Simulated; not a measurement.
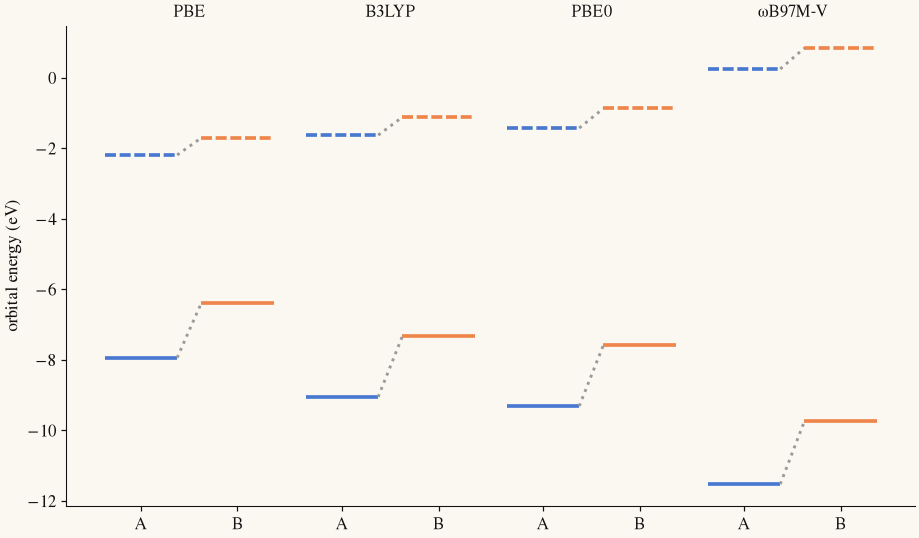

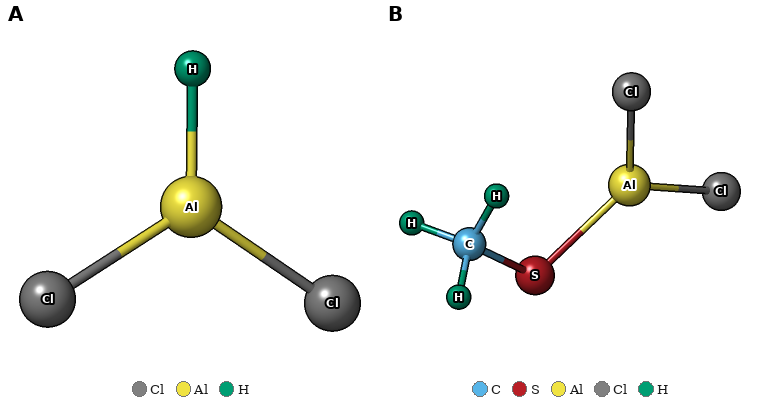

One change: A, AlHCl₂ (SMILES [Cl][AlH][Cl]), becomes B, CH₃AlCl₂S (SMILES C[S][Al]([Cl])[Cl]). H on Al is replaced by CH₃S (bound through S). HOMO (solid) and LUMO (dashed) computed in def2-TZVPP at PBE0-D4/def2-TZVP geometries, both minima by their frequencies, gas phase. Empty levels above zero depend strongly on the basis.

### What does the change do to HOMO and LUMO?

PBE: the HOMO rises by 1.55 eV, the LUMO rises by 0.48 eV, and the separation goes from 5.75 to 4.68 eV. B3LYP: the HOMO rises by 1.72 eV, the LUMO rises by 0.51 eV, and the separation goes from 7.42 to 6.21 eV. PBE0: the HOMO rises by 1.72 eV, the LUMO rises by 0.55 eV, and the separation goes from 7.89 to 6.72 eV. ωB97M-V: the HOMO rises by 1.78 eV, the LUMO rises by 0.59 eV, and the separation goes from 11.77 to 10.59 eV.

### Do the functionals agree on the effect?

They agree on the direction for both levels; the HOMO shift lies between 1.55 and 1.78 eV and the LUMO shift between 0.48 and 0.59 eV, while the separations themselves differ by up to 6.0 eV between functionals.

Known limits of this run: one conformer of each flexible molecule.
